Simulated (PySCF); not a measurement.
**C$_{3}$H$_{13}$B$_{2}$NSi: NMR shielding calculation**

- system: C$_{3}$H$_{13}$B$_{2}$NSi, SMILES BN(BCC)[SiH2]C
- method: GIAO PBE0/pcSseg-1 NMR shielding, non-relativistic, gas phase (PySCF 2.14.0)

The geometry comes from this level: GFN2-xTB. Figures and captions count atoms from 1; the log counts them from 0 in places.

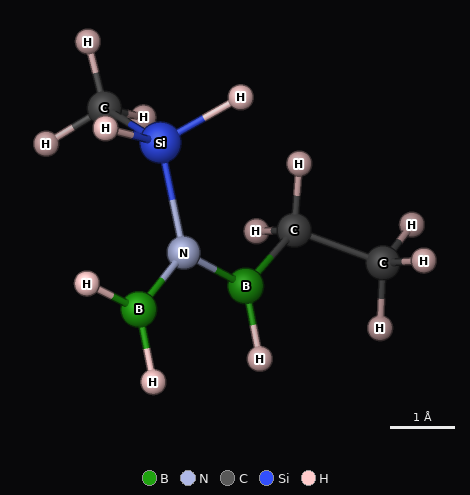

**Figure 1.** The structure (ball-and-stick view, seen at a tilt).

The input:
```
{"job": {"kind": "nmr", "xc": "PBE0", "basis": "pcSseg-1", "pop": false}, "charge": 0, "multiplicity": 1}
B     -0.462635    -2.488726     0.868091
N     -0.262412    -1.113417     0.581213
B      0.876327    -0.727956    -0.190508
C      1.143270     0.757230    -0.676853
C      2.625500     1.102856    -0.848394
Si    -1.438045     0.082043     1.172981
C     -2.426070     0.795306    -0.284054
H     -1.398329    -2.827053     1.486444
H      0.303006    -3.285110     0.482989
H      1.635742    -1.563652    -0.509767
H      0.659642     0.869677    -1.654148
H      0.686046     1.507814    -0.028349
H      3.141339     1.045266     0.107676
H      2.750741     2.110491    -1.242739
H      3.103885     0.405884    -1.532380
H     -2.339314    -0.602998     2.103255
H     -0.694158     1.113646     1.911304
H     -1.790813     1.319225    -0.991793
H     -3.172783     1.499407     0.070683
H     -2.946087     0.010745    -0.828687
```

The first line tells a small driver script what to run in PySCF; the rest is the geometry in Å.

Command:
```bash
OMP_NUM_THREADS=1 python <driver script> task.json out
```

Output:
```
coarse grid: 16176 points
cycle   1  E = -515.6103811196  dE =  3.294e-01  |g| = 5.170e-01  |ddm| = 3.741e+00
cycle   2  E = -515.5881711795  dE =  2.221e-02  |g| = 6.101e-01  |ddm| = 8.782e-01
cycle   3  E = -515.6772134528  dE = -8.904e-02  |g| = 7.932e-02  |ddm| = 4.980e-01
cycle   4  E = -515.6783636567  dE = -1.150e-03  |g| = 3.422e-02  |ddm| = 7.396e-02
cycle   5  E = -515.6786223045  dE = -2.586e-04  |g| = 6.035e-03  |ddm| = 2.859e-02
cycle   6  E = -515.6786318014  dE = -9.497e-06  |g| = 1.401e-03  |ddm| = 7.589e-03
final grid: 148800 points
cycle   7  E = -515.7140482465  dE = -4.387e-05  |g| = 9.299e-03  |ddm| = 3.007e-02
cycle   8  E = -515.7140377989  dE =  1.045e-05  |g| = 1.151e-02  |ddm| = 1.645e-02
cycle   9  E = -515.7140697168  dE = -3.192e-05  |g| = 1.213e-03  |ddm| = 8.962e-03
cycle  10  E = -515.7140700153  dE = -2.985e-07  |g| = 2.977e-04  |ddm| = 8.944e-04
cycle  11  E = -515.7140700348  dE = -1.947e-08  |g| = 5.783e-05  |ddm| = 2.745e-04
cycle  12  E = -515.7140700358  dE = -9.429e-10  |g| = 1.365e-05  |ddm| = 8.022e-05
```

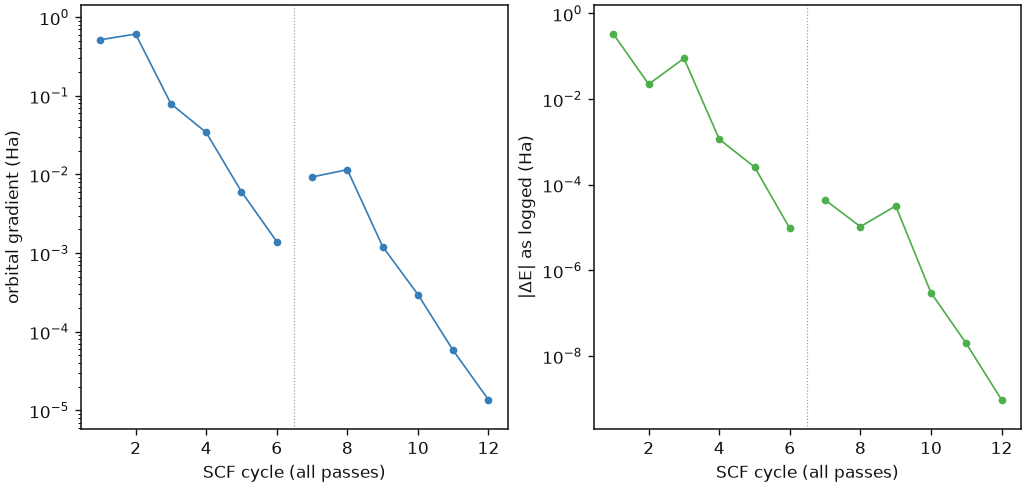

**Figure 2.** Convergence of the self-consistent field: orbital gradient and size of the energy change against the SCF cycle. The dotted line marks the change from a coarse to the final integration grid. The first 6 cycles use a coarse grid, the final grid takes over at cycle 7, and the field converges after 12 cycles in all.

```
converged SCF energy = -515.7140700358

GIAO shielding tensors (ppm)
atom      isotropic    diamagn.    paramagn.     s11        s22        s33       span
  0 B       43.393     194.139    -150.746      1.887     23.450    104.842    102.956
  1 N       70.323     330.077    -259.754    -76.610     14.729    272.850    349.460
  2 B       37.249     194.548    -157.299    -14.825     32.578     93.993    108.817
  3 C      165.691     256.417     -90.726    155.587    164.160    177.325     21.738
  4 C      174.201     244.508     -70.307    162.548    174.097    185.960     23.412
  5 Si     364.723     881.271    -516.547    316.364    365.109    412.698     96.334
  6 C      187.983     255.481     -67.497    178.160    187.902    197.887     19.728
  7 H       25.799      30.363      -4.564     22.723     25.931     28.742      6.018
  8 H       25.928      30.519      -4.591     23.832     26.204     27.749      3.917
  9 H       25.606      33.091      -7.485     23.287     24.926     28.604      5.316
 10 H       30.796      34.457      -3.661     24.942     31.677     35.770     10.828
 11 H       30.323      36.198      -5.875     24.905     30.112     35.952     11.047
 12 H       30.654      29.361       1.293     26.303     28.824     36.835     10.532
 13 H       30.335      28.197       2.138     25.454     28.478     37.073     11.619
 14 H       30.269      28.839       1.431     26.142     27.953     36.713     10.571
 15 H       26.652      30.293      -3.641     23.201     25.225     31.529      8.328
 16 H       26.456      31.310      -4.854     23.421     25.741     30.207      6.786
 17 H       31.088      34.242      -3.154     25.598     30.471     37.196     11.597
 18 H       31.695      29.289       2.406     27.636     27.755     39.694     12.058
 19 H       31.367      31.288       0.079     27.644     28.598     37.860     10.216
```

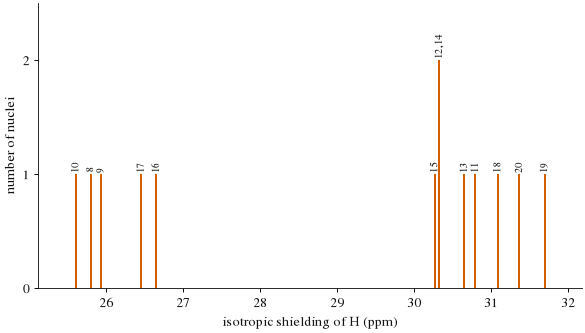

**Figure 3.** Isotropic shieldings of the hydrogen nuclei in this fixed geometry, labelled by atom number; shielding grows to the right, so chemical shift grows to the left. The least shielded is H10 (25.6 ppm), the most shielded H19 (31.7 ppm).

Results in brief:

```tsv
quantity	value
outcome	converged
total energy	−515.714070 hartree
HOMO	−8.40 eV
LUMO	−1.00 eV
dipole moment	1.64 D
isotropic shielding, B	37.2 to 43.4 ppm
isotropic shielding, N	70.3 ppm
isotropic shielding, C	165.7 to 188.0 ppm
isotropic shielding, Si	364.7 ppm
isotropic shielding, H	25.6 to 31.7 ppm
hardware	1 CPU thread, shared host
wall time	27 s
peak memory	0.91 GiB
```

Hardware used: one thread of Arm Neoverse V1. The machine was shared with other jobs.
